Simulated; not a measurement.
**W(100) with 4 thermally displaced layers, 2x2: scattering by thermal displacements**

Aim: the resistivity of W at 80 K from frozen thermal displacements between perfect leads. The measured value for the pure metal at this temperature is 0.606 µΩ cm (CRC Handbook of Chemistry and Physics, 84th ed., 2003, Electrical Resistivity of Pure Metals).

Program: an electronic-structure code. Level of theory: plane-wave DFT, PBE, PAW files; ballistic transport by layer matching (Landauer), zero bias; PAW set soft_1. Results are calculated unless marked as measured.

## Step 1: Starting point

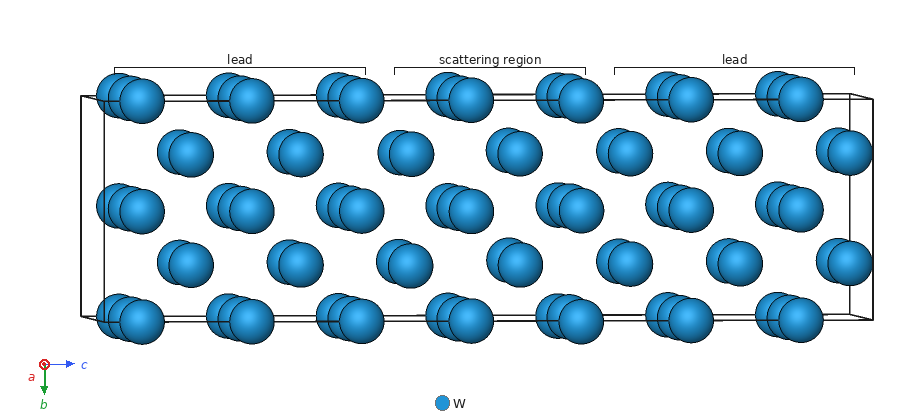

The starting structure, seen from the side, with the c axis across the page (tungsten blue). Some periodic images of atoms are drawn too.

The cell holds 56 atoms: 56 W. Cell: a = 6.330 Å, b = 6.330 Å, c = 22.154 Å, α = 90.0°, β = 90.0°, γ = 90.0°. It derives from W. Regions: lead, 40 atoms (40 W); scattering region, 16 atoms (16 W). The structure is stacked along c, and the current runs across the ab planes.

## Step 2: With 4 displaced layers

Each atom of 4 layers is moved at random, by amounts drawn from a normal law 0.0249 Å wide in each direction from the Debye model (400 K) at 80 K. The layers about the cell's end stay perfect and serve as the lead. Disorder leaves little or no symmetry, which makes such runs dear. Energies from -0.05 to 0.05 eV in steps of 0.05 eV are too few for the program's thermal sum, so it prints no conductance; for a metal the transmission near the Fermi level serves, at a fraction of the cost.

The input, input.yaml:

```yaml
crystal:
  lattice:
    - [6.3296, 0.0, 0.0]
    - [0.0, 6.3296, 0.0]
    - [0.0, 0.0, 22.1536]
  atoms:
    - { symbol: W, position: [0.0, 0.0, 0.0357142857] }
    - { symbol: W, position: [0.0, 0.5, 0.0357142857] }
    - { symbol: W, position: [0.5, 0.0, 0.0357142857] }
    - { symbol: W, position: [0.5, 0.5, 0.0357142857] }
    - { symbol: W, position: [0.25, 0.25, 0.1071428571] }
    - { symbol: W, position: [0.25, 0.75, 0.1071428571] }
    - { symbol: W, position: [0.75, 0.25, 0.1071428571] }
    - { symbol: W, position: [0.75, 0.75, 0.1071428571] }
    - { symbol: W, position: [0.0, 0.0, 0.1785714286] }
    - { symbol: W, position: [0.0, 0.5, 0.1785714286] }
    - { symbol: W, position: [0.5, 0.0, 0.1785714286] }
    - { symbol: W, position: [0.5, 0.5, 0.1785714286] }
    - { symbol: W, position: [0.25, 0.25, 0.25] }
    - { symbol: W, position: [0.25, 0.75, 0.25] }
    - { symbol: W, position: [0.75, 0.25, 0.25] }
    - { symbol: W, position: [0.75, 0.75, 0.25] }
    - { symbol: W, position: [0.0, 0.0, 0.3214285714] }
    - { symbol: W, position: [0.0, 0.5, 0.3214285714] }
    - { symbol: W, position: [0.5, 0.0, 0.3214285714] }
    - { symbol: W, position: [0.5, 0.5, 0.3214285714] }
    - { symbol: W, position: [0.2501346991, 0.2553565922, 0.3942356196] }
    - { symbol: W, position: [0.2479896953, 0.7488261783, 0.392263549] }
    - { symbol: W, position: [0.7522443811, 0.2497791396, 0.3936977951] }
    - { symbol: W, position: [0.742722645, 0.7561712654, 0.3927486043] }
    - { symbol: W, position: [0.0026802842, 0.9994620103, 0.4638590224] }
    - { symbol: W, position: [0.0018243771, 0.5032480902, 0.4640577581] }
    - { symbol: W, position: [0.4993981138, 0.0027012425, 0.4633061081] }
    - { symbol: W, position: [0.4940342346, 0.5015559923, 0.4635309633] }
    - { symbol: W, position: [0.2424350065, 0.2467931154, 0.5351879844] }
    - { symbol: W, position: [0.2452994958, 0.7441205848, 0.5357555232] }
    - { symbol: W, position: [0.7535346255, 0.249081599, 0.5348773361] }
    - { symbol: W, position: [0.7515166454, 0.7528254802, 0.5353766108] }
    - { symbol: W, position: [0.0021456654, 0.0041083057, 0.6069099187] }
    - { symbol: W, position: [0.9967952353, 0.5013695355, 0.6074214806] }
    - { symbol: W, position: [0.5043286652, 0.9949395199, 0.6063981831] }
    - { symbol: W, position: [0.4966981234, 0.4931690185, 0.6072851647] }
    - { symbol: W, position: [0.25, 0.25, 0.6785714286] }
    - { symbol: W, position: [0.25, 0.75, 0.6785714286] }
    - { symbol: W, position: [0.75, 0.25, 0.6785714286] }
    - { symbol: W, position: [0.75, 0.75, 0.6785714286] }
    - { symbol: W, position: [0.0, 0.0, 0.75] }
    - { symbol: W, position: [0.0, 0.5, 0.75] }
    - { symbol: W, position: [0.5, 0.0, 0.75] }
    - { symbol: W, position: [0.5, 0.5, 0.75] }
    - { symbol: W, position: [0.25, 0.25, 0.8214285714] }
    - { symbol: W, position: [0.25, 0.75, 0.8214285714] }
    - { symbol: W, position: [0.75, 0.25, 0.8214285714] }
    - { symbol: W, position: [0.75, 0.75, 0.8214285714] }
    - { symbol: W, position: [0.0, 0.0, 0.8928571429] }
    - { symbol: W, position: [0.0, 0.5, 0.8928571429] }
    - { symbol: W, position: [0.5, 0.0, 0.8928571429] }
    - { symbol: W, position: [0.5, 0.5, 0.8928571429] }
    - { symbol: W, position: [0.25, 0.25, 0.9642857143] }
    - { symbol: W, position: [0.25, 0.75, 0.9642857143] }
    - { symbol: W, position: [0.75, 0.25, 0.9642857143] }
    - { symbol: W, position: [0.75, 0.75, 0.9642857143] }
kpoints:
  mp_grid: { grid: [4, 4, 1] }
hamiltonian:
  xc: pbe
  pseudopotentials: { kind: paw, paw: { folder: soft_1 } }
scf:
  occupations: { method: fermi_dirac, width: 0.1 }
output:
  transmission: { leads: [[0, 4]], kmesh: [8, 8], e_range: [-0.05, 0.05], de: 0.05 }
  write_potential: true
  write_density: true
  volumetric_format: npy
```

On the command line:

```bash
$ dft run input.yaml --threads 4 --pin off --max-ram 15360MiB --backend cpu --events-out ev --progress --plain --runs-dir out
```

Numbers of over 12 decimals in the logs are rounded to 6 here.

Output:

```text
Engine: dft, aarch64-unknown-linux-gnu
Pseudopotentials: kind: paw
Pseudopotential: W, paw, valence charge 14, recommended cutoff 420 eV (normal), soft_1/W.paw
Functional definition: PBE
  parameter kappa = 0.804
  parameter beta = 0.066725
  exchange = pbe_x(kappa = kappa, mu = beta*pi^2/3)
  correlation = pbe_c(beta = beta)
Crystal: 56 atoms, lattice volume = 887.558 Å³
Basis set: ecut = 420 eV, 17351 PW (Γ)
Bands: 471, of which v1, the nominal top of the filled ones, is band 392 counted from 1 (391 counted from 0)
Symmetry: 1 space group operations
Space group: P1 (ITA 1), of the structure as read, at distance tolerance 9.6e-5 Å
k-points: 10 of 16 (time reversal used)
Non-local potential: W, projectors of the file, l = 0: 3, l = 1: 2, l = 2: 2, l = 3: 1
PAW form: soft (Blöchl's): semilocal exchange-correlation on the pseudo side does not see the compensation charge
PAW one-centre angular grid: W, 590 points (default); XC on 64 Gauss nodes
Initial density: superposition of atomic densities (chi_scale 0.1, normalization cell)
Initial wavefunctions: pseudopotential atomic-orbital guess
Functional: x = pbe(κ = 0.804, μ = 0.219515), c = pbe(β = 0.066725)
SCF iter   1: F=—  HF=-581622.190783 eV  |F-HF|=—  |Δ(HF+E_count)|=         —  Δρ=6.31e-2  dr2=3.04e1  ethr=3.10e-3  ⟨swp⟩=5.2  Hψ=16888  notcnv=0
preconditioner: auto → Kerker (q_TF=auto, 2.672 Å⁻¹)  [metal: Δε(μ)=0.034 eV  Ē_g=5.405 eV  σ=0.100 eV  W_gap=0.08  n_scr=294 (ndim 8)  ℏωp=22.8 eV  f_vac=0.000  D(μ)=25.73/eV (n_scr^D=188)]
SCF iter   2: F=—  HF=-581615.018505 eV  |F-HF|=—  |Δ(HF+E_count)|=    7.17e0  Δρ=3.77e-2  dr2=1.05e1  ethr=3.10e-3  ⟨swp⟩=2.0  Hψ=6036  notcnv=0  defer=9
SCF iter   3: F=—  HF=-581611.416770 eV  |F-HF|=—  |Δ(HF+E_count)|=    3.60e0  Δρ=2.96e-3  dr2=3.13e-2  ethr=1.34e-3  ⟨swp⟩=2.0  Hψ=8557  notcnv=0  defer=9
SCF iter   4: F=—  HF=-581611.433802 eV  |F-HF|=—  |Δ(HF+E_count)|=   1.70e-2  Δρ=3.07e-4  dr2=3.76e-4  ethr=3.99e-6  ⟨swp⟩=2.6  Hψ=8935  notcnv=0
SCF iter   5: F=—  HF=-581611.433982 eV  |F-HF|=—  |Δ(HF+E_count)|=   1.80e-4  Δρ=4.64e-5  dr2=2.10e-5  ethr=4.80e-8  ⟨swp⟩=3.0  Hψ=10342  notcnv=0
SCF iter   6: F=—  HF=-581611.433270 eV  |F-HF|=—  |Δ(HF+E_count)|=   7.11e-4  Δρ=6.14e-6  dr2=1.73e-6  ethr=2.68e-9  ⟨swp⟩=2.3  Hψ=6224  notcnv=0
SCF iter   7: F=-581611.433270 eV  HF=-581611.433270 eV  |F-HF|=7.65e-8  |Δ(HF+E_count)|=   7.60e-8  Δρ=1.19e-6  dr2=8.31e-8  ethr=1.28e-11  ⟨swp⟩=6.5  Hψ=12559  notcnv=0
SCF 1 converged in 7 iterations: F = -581611.433270 eV  dr2 = 8.31e-8
  greatest PAW one-centre occupation: 0.999 electrons in one spin orbital (limit 2), on the W atom at site 24 (counted from 0), in its partial waves of l = 0
transmission: 99 of 952 steps passed
transmission: 192 of 952 steps passed
[...]
transmission: 952 of 952 steps passed
SCF converged after 7 iterations
Free energy (F): -581611.433270 eV
Harris-Foulkes:  -581611.433270 eV  (|F-HF|=7.65e-8)
Internal energy: -581610.452988 eV  (E = F + TS)
E sigma→0 (E₀):  -581610.943129 eV
Entropy (-TS):   -0.980282 eV (-17.505 meV/atom)
Fermi energy:    22.485330 eV
--- Per-component energies (eV) ---
  E_band       = -4714.456535
  E_kinetic    = 23621.413463
  E_local      = -30321.413755  (includes V_loc(G=0)·N_el)
  E_nonlocal   = -1426.931169
  E_hartree    = 12737.855533
  E_xc         = -14996.397289
  E_vxc        = -12961.788580  (∫ρ·V_xc dr)
  E_paw        = -480360.731519  (= ΣΔE_a)
  E_vpaw       = -9101.459905  (= ΣTr[D̂ρ^β])
  E_aug_tail   = 0.008254  (compensation charges beyond the density's cutoff)
  E_ewald      = -90864.256506
  E_smearing   = -0.980282  (= −TS)
  E_closure    = 0.000000  (closes the sum)
  Σ components = -581611.433270   (vs F -581611.433270, Δ=0.00e0)
--- Band table (eV; the first three rows and the last of 10) ---
  k-point 0: bands = [... 388 lower, 22.4049, 22.4058, 22.4070, 22.4103, 22.5612, 22.5889, 22.5906, 22.5938, ... 75 higher]
  k-point 1: bands = [... 388 lower, 22.1727, 22.1783, 22.3852, 22.3914, 22.4627, 22.4660, 22.5750, 22.5808, ... 75 higher]
  k-point 2: bands = [... 388 lower, 22.4441, 22.4557, 22.4599, 22.4668, 22.7365, 22.7396, 22.8722, 22.8811, ... 75 higher]
  k-point 9: bands = [... 388 lower, 21.7046, 21.7191, 21.7489, 21.7640, 22.5257, 22.5361, 22.5534, 22.5635, ... 75 higher]
--- Transmission ---
  basis      : 349 plane waves across, 28 finite elements along
  points     : 34, standing for a mesh of 8 x 8
  energies   : 3 from -0.050000 to 0.050000 eV about the Fermi level, 0.050000 eV apart; the leads are filled to 0.000000 eV, and channels, transmission and decay are at 0.000000 eV
  crystal 0  : W4, at the sites [0, 4], period 1.5824 Å, over 15.82 Å; its Hamiltonian steps by up to 0.9 meV
    offset         : up to 0.0000 Å between an atom of the period and one for which it stands
    channels       : 5.656250e0 a spin
    conductance    : none, the energies end too early or step too widely for 300 K: set another output.transmission.e_range or a lower de, or, where they end at an eighth of basis.ecutwfc, a higher one
    slowest decay  : 0.0291 /Å at (0.5000, 0.5000)
  junction   : crystal 0 to crystal 0, 0.70 to 21.27 Å
    transmission   : 5.511192e0 a spin
    conductance    : none, the energies end too early or step too widely for 300 K: set another output.transmission.e_range or a lower de, or, where they end at an eighth of basis.ecutwfc, a higher one
```

It took 14 min on 4 threads of Arm Neoverse V2, shared host; peak memory 7.8 GiB; 48 min of CPU time.

This step gave:

```
free energy                                    : -581611.4333 eV
energy at zero smearing                        : -581610.9431 eV
Fermi energy                                   : 22.49 eV
cell area                                      : 40.06 Å²
transmission per spin nearest the Fermi level  : 5.511
open channels per spin nearest the Fermi level : 5.656
step of the lead's potential                   : 0.9 meV
```

Per spin. Table of transmission, zone mean by energy, zero at the Fermi level:

```tsv
energy (eV)	transmission, zone mean
-0.0500	5.14
0.0000	5.51
0.0500	5.42
```

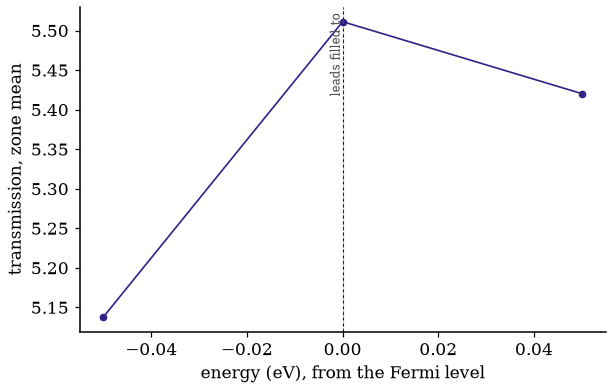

Transmission, zone mean, plotted against energy.

Per spin. Table of open channels, zone mean, lead by energy, zero at the Fermi level:

```tsv
energy (eV)	open channels, zone mean, lead
-0.0500	5.28
0.0000	5.66
0.0500	5.53
```

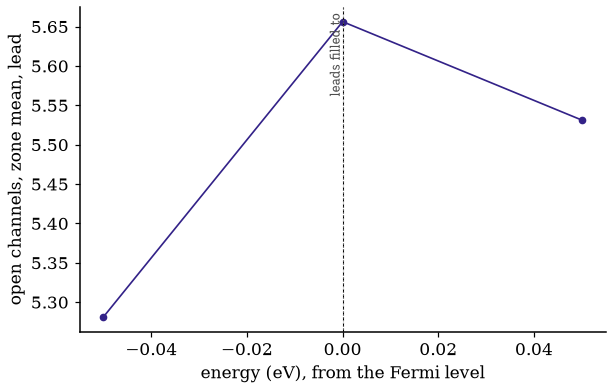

Open channels, zone mean, lead against energy.

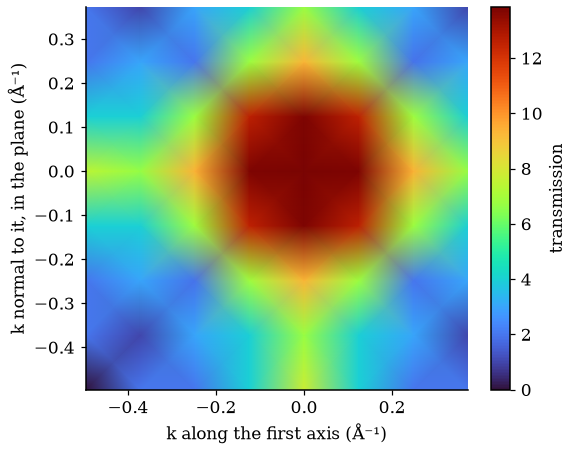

Transmission over k1 and k2. At 0.0000 eV from the Fermi level.

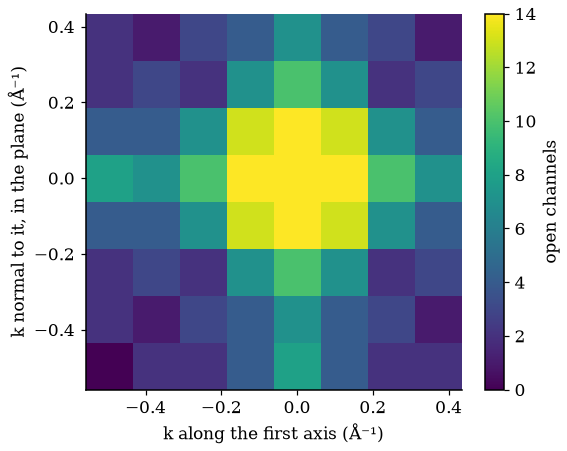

Open channels over k1 and k2. At 0.0000 eV from the Fermi level.

Over the solved energies the transmission per spin lies between 5.14 and 5.51, out of 5.49 channels of the lead on average (up to 5.66).

(Part 1 of 3 ends here.)

[Logs are printed without paths, hosts, clocks, repeated set-up lines and the standing remarks that a program may print on its own settings, such as how far it seeks lower states.]

[Hosts, paths, dates, database ids (printed as entryN), source tags and the programs' standing remarks are cut or masked in the printed files.]
